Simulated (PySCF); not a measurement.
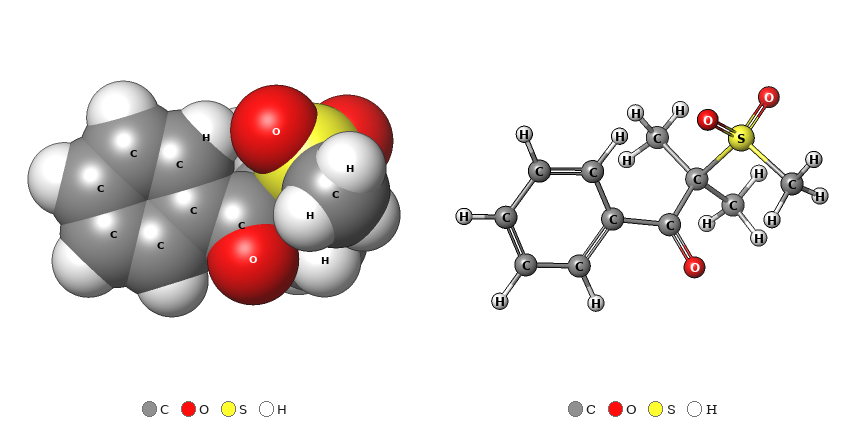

Both panels show the same species.

Description:

It has 29 atoms: 11 carbon, 14 hydrogen, 3 oxygen and 1 sulfur (C11H14O3S). Its SMILES string is `CC(C)(C(=O)c1ccccc1)S(C)(=O)=O`. Independent rings (smallest set): 1 of 6 members, 1 of them aromatic. Among its groups: ketone, sulfone. The point group is C1. Coordination: 4 C tetrahedral; 7 C trigonal planar; 1 S tetrahedral.

More results for the same structure follow; atom numbers are the same in all pictures, views and colours differ. The geometry was computed by an optimisation with PBE0-D3(BJ)/def2-SVP. No frequency run is at hand to confirm it as a minimum.

Shape

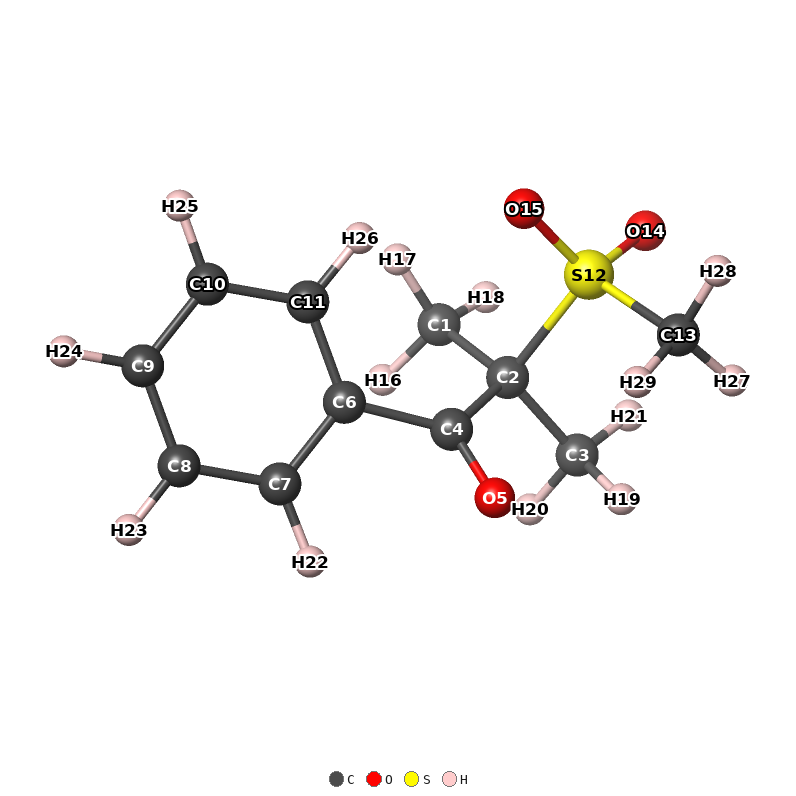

Atoms carry their numbers in the input. No frequency run is at hand to confirm it as a minimum.

Estimate the angles C2–C1–H16, C2–C1–H17, C2–C3–H19, C2–C4–O5, C2–S12–C13, C4–C2–S12, O5–C4–C6, C7–C8–H23, C9–C8–H23, C9–C10–C11, S12–C13–H28, O14–S12–O15.

```tsv
angle	degrees
C2–C1–H16	109.3
C2–C1–H17	112.9
C2–C3–H19	111.5
C2–C4–O5	118.3
C2–S12–C13	106.4
C4–C2–S12	108.2
O5–C4–C6	119.7
C7–C8–H23	119.9
C9–C8–H23	120.2
C9–C10–C11	120.4
S12–C13–H28	104.0
O14–S12–O15	119.5
```

NMR shielding

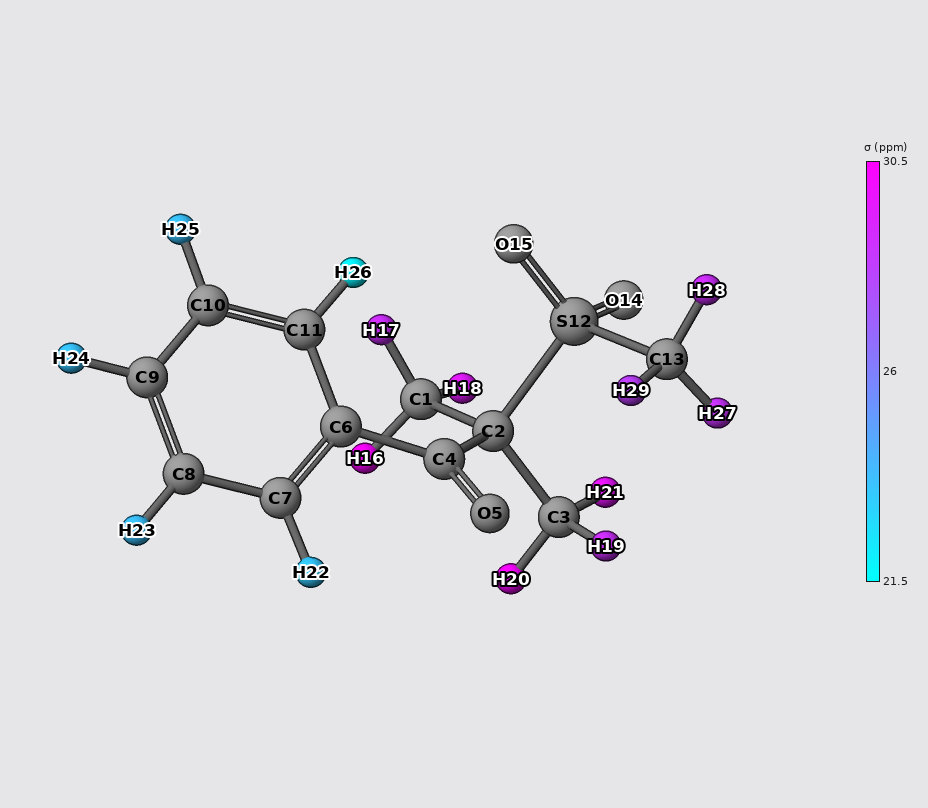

Atoms are coloured by their isotropic NMR shieldings (H only, the others grey). No frequency run is at hand to confirm it as a minimum. Level of theory: GIAO PBE0/pcSseg-2 NMR shielding, non-relativistic, gas phase (PySCF 2.14.0).

Which H atom is the most shielded (lowest chemical shift)?

Answer. H16 (30.34 ppm).

Which H atom is the least shielded (highest chemical shift)?

Answer. H26 (21.90 ppm).

How wide is the range of H shifts?

Answer. 8.44 ppm.

Give the isotropic NMR shieldings of the H atoms atom by atom.

| atom | σ (ppm) |
| --- | --- |
| H16 | 30.34 |
| H17 | 28.85 |
| H18 | 29.53 |
| H19 | 28.81 |
| H20 | 30.27 |
| H21 | 29.71 |
| H22 | 23.39 |
| H23 | 23.62 |
| H24 | 23.51 |
| H25 | 23.58 |
| H26 | 21.90 |
| H27 | 28.64 |
| H28 | 28.83 |
| H29 | 28.23 |

Levels of theory compared

No frequency run is at hand to confirm it as a minimum. Program: PySCF 2.14.0.

Tabulate HOMO–LUMO gap (eV), dipole (D) at these levels: KT3/pcSseg-2; PBE0/def2-TZVP; PBE0/pcSseg-1 in chloroform (IEF-PCM); PBE0/pcSseg-2; ωB97X-D/def2-SVPD.

```csv
level,HOMO–LUMO gap (eV),dipole (D)
KT3/pcSseg-2,3.45,2.59
PBE0/def2-TZVP,5.60,2.63
PBE0/pcSseg-1 in chloroform (IEF-PCM),5.60,3.33
PBE0/pcSseg-2,5.58,2.76
ωB97X-D/def2-SVPD,9.09,2.85
```

Bond orders

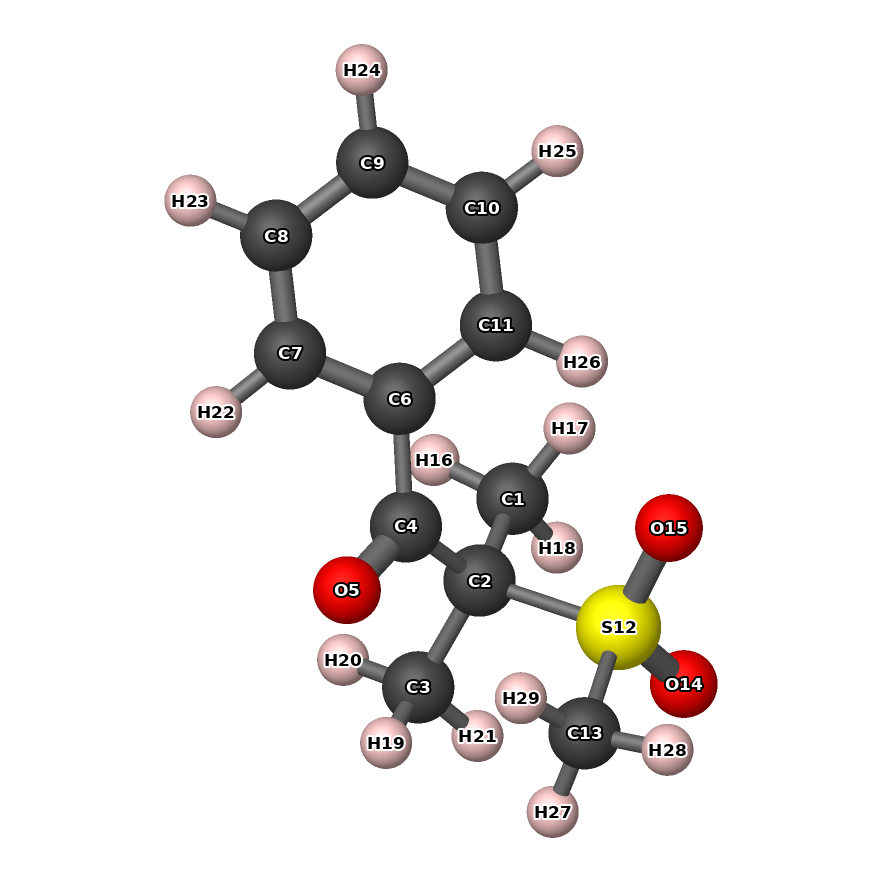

The thickness of each stick grows with its Mayer bond order. No frequency run is at hand to confirm it as a minimum. Level of theory: PBE0/pcSseg-2 (PySCF 2.14.0).

Which bond between heavy atoms has the highest Mayer bond order?

Answer. C4–O5, 1.92, at a length of 1.213 Å.

List the Mayer bond orders of C1–C2, C2–C3, C2–C4, C2–S12, C4–O5, C4–C6, C6–C7, C6–C11, C7–C8, C8–C9, C9–C10, C10–C11, S12–C13, S12–O14, S12–O15 (bonds between heavy atoms, one of each equivalent set).

| bond | Mayer order | length (Å) |
| --- | --- | --- |
| C1–C2 | 1.02 | 1.526 |
| C2–C3 | 1.01 | 1.525 |
| C2–C4 | 0.90 | 1.545 |
| C2–S12 | 0.81 | 1.846 |
| C4–O5 | 1.92 | 1.213 |
| C4–C6 | 0.91 | 1.492 |
| C6–C7 | 1.44 | 1.403 |
| C6–C11 | 1.31 | 1.401 |
| C7–C8 | 1.45 | 1.390 |
| C8–C9 | 1.39 | 1.395 |
| C9–C10 | 1.41 | 1.394 |
| C10–C11 | 1.46 | 1.393 |
| S12–C13 | 0.87 | 1.781 |
| S12–O14 | 1.76 | 1.462 |
| S12–O15 | 1.68 | 1.465 |

Time and hardware: 5 timed runs behind this (inputs of 29 atoms) took 41 s to 8.7 min of wall time each (median 2.7 min), on 2 threads of Arm Neoverse N1. For example: PBE0/pcSseg-1 NMR shielding, 41 s; KT3/pcSseg-2 NMR shielding, 91 s; PBE0/pcSseg-2 NMR shielding, 2.7 min; TDDFT wB97X-D/def2-SVPD, 8.7 min. This isn't a like-for-like benchmark. The hosts were shared with other jobs.
